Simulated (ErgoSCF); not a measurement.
# BH2S (SMILES [BH]S) at 6 levels

We compute a comparison of 6 runs (UHF/STO-3G, UHF/def2-SVP, UHF/6-31+G*, USVWN5/3-21G, UBLYP/pcseg-1, UPBE0/def2-SVP) of BH2S. 

The calculation is run with ErgoSCF 3.8.

1 further run of the same task is left out (it didn't finish).

## Step 1: The system as given

BH2S has 4 atoms, charge 0, and is taken as a doublet. SMILES: `[BH]S`. Geometry: relaxed at GFN2-xTB.

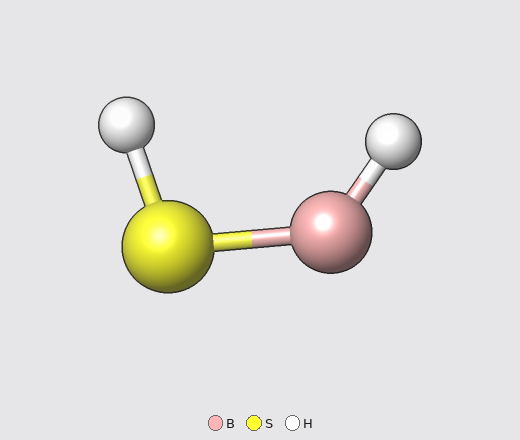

Viewed from a chosen angle; boron pink, sulfur yellow, hydrogen white.

## Step 2: The energy at UHF/STO-3G (run 1)

geom.xyz

```xyz
4

B      0.385960    -0.347990     0.780090
S     -0.038390     1.109810    -0.031020
H      0.247360    -1.448620     0.442720
H     -0.594920     0.686800    -1.191790
```

job.ego

```
set_nthreads(1)
molecule "geom.xyz"
scf.use_diagonalization = 1
tmpdir = "."
scf.max_number_of_iterations = 120
basis = "STO-3G"
spin_polarization = 1
charge = 0
scf.output_mulliken_pop = 1
run "HF"
```

The basis set STO-3G is read from a file made from the Basis Set Exchange's data (not shown).

The run is started by

```bash
$ ergo job.ego
```

The program printed:

```text
[...]
INSC SCF_general constructor, number of basis functions: 16
[...]
INSC Energy   1 =       -359.18405031325
[...]
INDE E_LUMO =          0.30738382908
[...]
INSC Energy  19 =       -418.64108157089  ( diff     -0.000000000003922 )
[...]
RESC CONVERGED after  19 iterations.
RESC FINAL ENERGY:       -418.64108157089
RESC FINAL <S2> =          0.76122012914
[...]
INSC SCF: dipole_moment_x [atomic units] =      -0.12128682
INSC SCF: dipole_moment_y [atomic units] =      -0.07860546
INSC SCF: dipole_moment_z [atomic units] =      -0.25141249
[...]
```

It took 1.2 s on 1 thread of Arm Neoverse V2, shared host; peak memory 0.26 GiB.

## Step 3: The energy at UHF/def2-SVP (run 2)

job.ego

```
# HF on BH2S
set_nthreads("env")
scf.output_mulliken_pop = 1
spin_polarization = 1
scf.max_number_of_iterations = 120
basis = "def2-SVP"
charge = 0
scf.use_diagonalization = 1
tmpdir = "."
molecule_inline Angstrom
B        0.385960      -0.347990       0.780090
S       -0.038390       1.109810      -0.031020
H        0.247360      -1.448620       0.442720
H       -0.594920       0.686800      -1.191790
EOF
run "HF"
```

The basis set def2-SVP is read from a file made from the Basis Set Exchange's data (not shown).

The run is started by

```bash
$ ergo < job.ego
```

The program printed:

```text
[...]
INSC SCF_general constructor, number of basis functions: 42
[...]
INSC Energy   1 =       -185.71303552706
[...]
INDE E_LUMO =          0.08867673482
[...]
INSC Energy  21 =       -423.18859187568  ( diff     -0.000000000001592 )
[...]
RESC CONVERGED after  21 iterations.
RESC FINAL ENERGY:       -423.18859187568
RESC FINAL <S2> =          0.75877931022
[...]
INSC SCF: dipole_moment_x [atomic units] =      -0.22993861
INSC SCF: dipole_moment_y [atomic units] =      -0.21830444
INSC SCF: dipole_moment_z [atomic units] =      -0.48152653
[...]
```

It took 6.6 s on 1 thread of Arm Neoverse V2, shared host; peak memory 0.26 GiB.

Runs 3 to 5 aren't shown in full; the table further down has their settings and results.

## Step 4: A single-point energy at UPBE0/def2-SVP (run 6)

geom.xyz is that of step 2.

ergo.in

```
set_nthreads(1)
molecule "geom.xyz"
spin_polarization = 1
XC.angint = 41
basis = "def2-SVP"
scf.output_mulliken_pop = 1
scf.use_diagonalization = 1
XC.radint = 1e-11
XC.sparse_mode = 0
scf.max_number_of_iterations = 120
tmpdir = "."
run "PBE0"
```

The basis set def2-SVP is read from a file made from the Basis Set Exchange's data (not shown).

The run is started by

```bash
$ ergo ergo.in
```

The program printed:

```text
[...]
INDF Weighted mixed functional:
[...]
INSC Energy   1 =       -190.63781317701
[...]
INDE E_LUMO =         -0.05731950228
[...]
INSC Energy  18 =       -423.85755489310  ( diff     -0.000000000008981 )
[...]
RESC CONVERGED after  18 iterations.
RESC FINAL ENERGY:       -423.85755489310
RESC FINAL <S2> =          0.75498778592
[...]
INSC SCF: dipole_moment_x [atomic units] =      -0.26987919
INSC SCF: dipole_moment_y [atomic units] =      -0.11226826
INSC SCF: dipole_moment_z [atomic units] =      -0.55949325
[...]
```

Run time: 8.4 s. Hardware: 1 thread of Arm Neoverse V2, shared host; peak memory 0.26 GiB.

## Step 5: All runs side by side

```csv
run,level,integration grid,radint,energy (Eh),dipole moment (D),⟨S²⟩,wall time
1,UHF/STO-3G,–,–,-418.641082,0.74,0.761,1.2 s
2,UHF/def2-SVP,–,–,-423.188592,1.47,0.759,6.6 s
3,UHF/6-31+G* (spherical functions),–,–,-423.310023,1.46,0.759,7.8 s
4,USVWN5/3-21G,Turbo,1e-11,-420.366865,1.92,0.755,3.3 s
5,UBLYP/pcseg-1,Turbo,1e-11,-424.141729,1.54,0.753,8.1 s
6,UPBE0/def2-SVP,Turbo,1e-11,-423.857555,1.60,0.755,8.4 s
```

## Step 6: Results

```
            quantity          value
 run 6: total energy  -423.85755 Eh
run 6: dipole moment         1.60 D
         run 6: ⟨S²⟩          0.755
```

**Reading.** The dipole moment (its size) runs from 0.74 D (UHF/STO-3G) to 1.92 D (USVWN5/3-21G). The two ends differ in method and basis. Totals of different functionals can't be ranked against each other. In run 1 the basis is minimal, so the values are rough. All runs together took 35 s, the longest 8.4 s.
